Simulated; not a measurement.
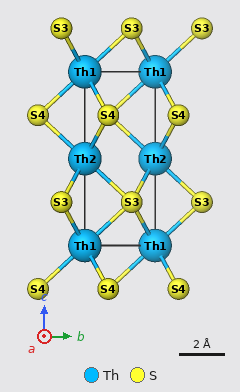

Starting structure of solid ThS (built on the NiAs type) (coarse preliminary run). A ball-and-stick model of the cell of the calculation, seen along the a axis.

Case: volume 22.661 Å^3/atom.

Method: DFT LDA, scalar-relativistic, plane waves, PAW.

Input
```yaml
crystal:
  lattice:
    - [3.6560777314, 0.0, 0.0]
    - [-1.8280388657, 3.1662561936, 0.0]
    - [0.0, 0.0, 7.8301648962]
  atoms:
    - { symbol: Th, position: [0.0, 0.0, 0.0] }
    - { symbol: Th, position: [0.0, 0.0, 0.5] }
    - { symbol: S, position: [0.3333333333, 0.6666666667, 0.25] }
    - { symbol: S, position: [0.6666666667, 0.3333333333, 0.75] }
basis:
  ecutwfc: 420
  ecutrho_ratio: 4
kpoints:
  mp_grid: { grid: [6, 6, 4] }
hamiltonian:
  xc: lda
scf:
  occupations: { method: gaussian, width: 0.05 }
output:
  forces: true
  stress: true
  eigenvalues: true
relax:
  f_tol: 0.04
  max_steps: 40
  cell: { stress_tol: 0.4, fix: [volume] }
```

Q: What does the optimiser find from here?

A: After 1 accepted move (3 points after the start) the energy has fallen by 3.6 meV per cell of the calculation. All forces vanish by symmetry, so only the cell relaxes. The pressure goes from −0.73 to −0.98 GPa. The line search rejected the trial step at point 1 of the run. At 1 point the geometry stayed and the basis and grid were re-selected for the new cell (energy shift of less than 0.05 meV per cell of the calculation at most each time). The atoms keep their places relative to the cell (all moves are under 0.005 Å). The drawn cell changes at constant volume: a = b 3.656 → 3.641 Å (−0.4 %), c 7.830 → 7.895 Å (+0.8 %). Near-neighbour distances that change, for instance: Th1–S3 2.879 → 2.883 Å. The space group stays P6_3/mmc (No. 194).

Final geometry:

```
Th S
1.0
     3.64114    0.00000    0.00000
    -1.82057    3.15332    0.00000
     0.00000    0.00000    7.89455
Th S
2 2
Direct
  0.00000 0.00000 0.00000
  0.00000 0.00000 0.50000
  0.33333 0.66667 0.25000
  0.66667 0.33333 0.75000
```

Timing: a run of the LDA fixed-volume relaxation behind this (4 atoms in its input) needed 3.5 s (wall time) on 4 threads of Arm Neoverse N1, with a peak memory of 0.41 GiB. Launch command: `dft run input.yaml --threads 4 --pin off --max-ram 4096MiB --backend cpu --events-out ev --progress --plain --runs-dir out`. The host was shared, and the program was a development build.
